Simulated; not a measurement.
# Glassy 77SiO₂-12Na₂O-12MgO (mol %): density of states

Glassy 77SiO₂-12Na₂O-12MgO (mol %). The cell has 75 atoms. It was melted and quenched with a classical force field, then relaxed with the functional used here. A revPBE calculation by the program (a plane-wave cutoff of 420 eV and the Γ point alone). The curves show what each element contributes.

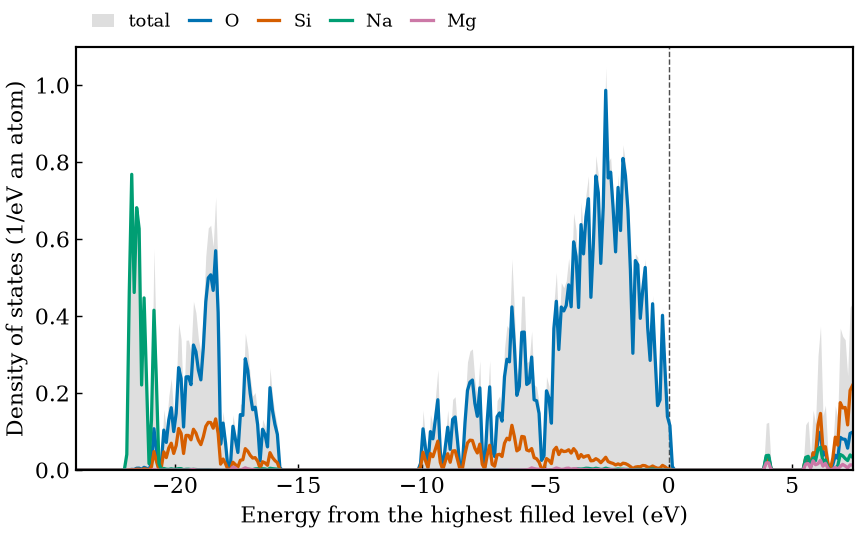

Filled and empty levels are 4.0 eV apart. Only the Γ point was run; other k-points may narrow this a little. The uppermost 1.5 eV of filled states are almost all O p. The coloured curves come from projections on atomic orbitals, which miss part of the empty states. The lone peak at 4.0 eV is a single level: the Γ point catches only the bottom of that band, and more k-points would fill the empty stretch above it. Gaps from revPBE are as a rule too small. This cell is one sample of the disorder; single levels at the edges of the gap, and with them its width, differ from sample to sample.

Cost of the run (SCF and DOS, revPBE, Na6Mg3Si20O46, 75 atoms, k-mesh 1×1×1, cutoff 420 eV): 12 s of wall time on 4 threads of AMD EPYC 7R43 (Zen 3), shared host.
